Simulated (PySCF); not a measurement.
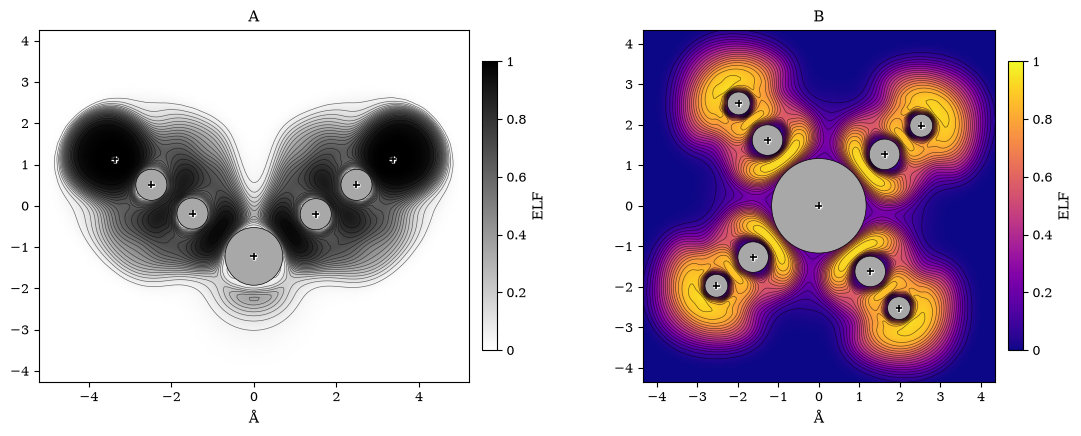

The ELF of 2 systems, each on a plane through atoms (crosses mark nuclei in the plane; grey discs cover the cores).

Theory: PySCF 2.14.0, PBE0/def2-SVPD, SCF density, gas phase.

System 1: C5ClO5W (SMILES [O+]#[C-]->[W-]([Cl])(<-[C-]#[O+])(<-[C-]#[O+])(<-[C-]#[O+])<-[C-]#[O+]) (charge −1), the plane of atoms C5, W1 and C11. Geometry: PBE0-D3(BJ)/def2-SVP; core potentials replace the inner electrons of W.

```xyz
12

W     0.0086   -0.0057    0.2094
Cl   -0.0074   -0.0250    2.7765
C     0.0196    0.0008   -1.7664
O     0.0263    0.0016   -2.9324
C     2.0670    0.0051    0.2281
O     3.2176    0.0094    0.2029
C    -2.0492   -0.0187    0.2078
O    -3.1997   -0.0259    0.1738
C    -0.0033    2.0517    0.2483
O    -0.0085    3.2024    0.2471
C     0.0198   -2.0640    0.2331
O     0.0247   -3.2146    0.2228
```

System 2: C4H2Cl2Si (Si(CCH)2Cl2), the plane of atoms C2, Si1 and C5. Geometry: PBE0-D3(BJ)/def2-SVP.

```xyz
9

Si   -0.6905   -0.0086   -0.5147
C    -0.7490   -0.0209    1.2989
C    -0.7569   -0.0245    2.5150
H    -0.7691   -0.0291    3.5912
C     1.0248    0.0051   -1.1039
C     2.1747    0.0108   -1.4990
H     3.1922    0.0156   -1.8494
Cl   -1.6574    1.6572   -1.2194
Cl   -1.6361   -1.6751   -1.2443
```

Which map belongs to which system?

Panel A is system 2, C4H2Cl2Si: the plane holds Si, C and H. C–C (1.22 Å): the ELF peaks at about 0.85 between the atoms: a multiple bond. Panel B is system 1, C5ClO5W: the plane holds W, C and O. C–O (1.15 Å): the ELF peaks at about 0.85 between the atoms: a short, multiple covalent bond.

Timing: of two timed runs behind this (TDDFT PBE0/def2-SVPD; inputs of 9 to 12 atoms), the shorter needed 32 s of wall time and the longer 99 s, on one thread of Arm Neoverse V1 or Arm Neoverse V2. The hosts were shared with other jobs, which can slow a run.
